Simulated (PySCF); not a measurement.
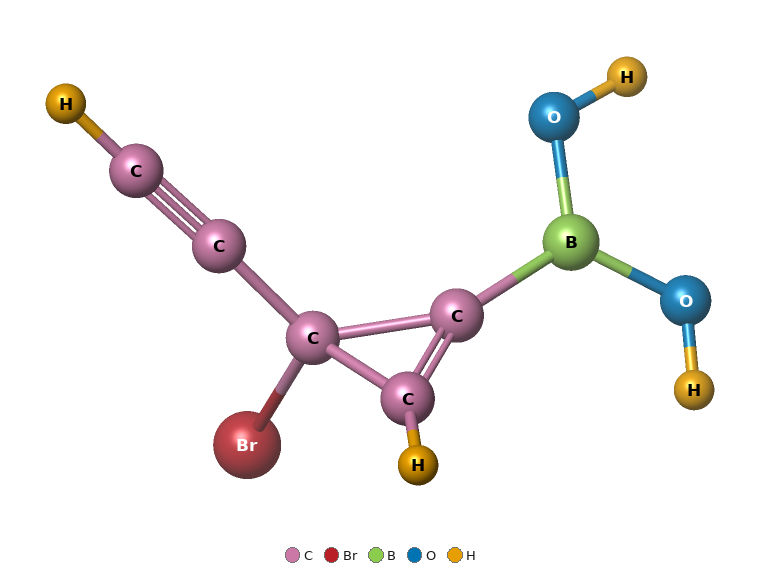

The computed structure is the end point of a GFN2-xTB optimisation. No frequency run is at hand to confirm it as a minimum. Method: CAM-B3LYP/def2-SVPD, gas phase (PySCF 2.14.0). Excitations: vertical, linear response.

Question: Estimate the dipole moment.

Answer: 3.31 D.

Question: Give the HOMO energy (Kohn–Sham orbital) at this level.

Answer: −8.65 eV.

Question: Estimate the lowest vertical singlet excitation.

Answer: 4.88 eV.

Question: Give the mean static polarisability at this level.

Answer: 98.7 bohr³.

The geometry is semi-empirical. Around B, Br such bond lengths and angles can be off by a tenth of an ångström or more and by several degrees, and values that hang on the shape move with them.

Timing: the TDDFT CAM-B3LYP/def2-SVPD run behind this (13 atoms in its input) took 2.5 min of wall time on one thread of Arm Neoverse N1, with a peak memory of 1.1 GiB. The host was shared with other jobs.
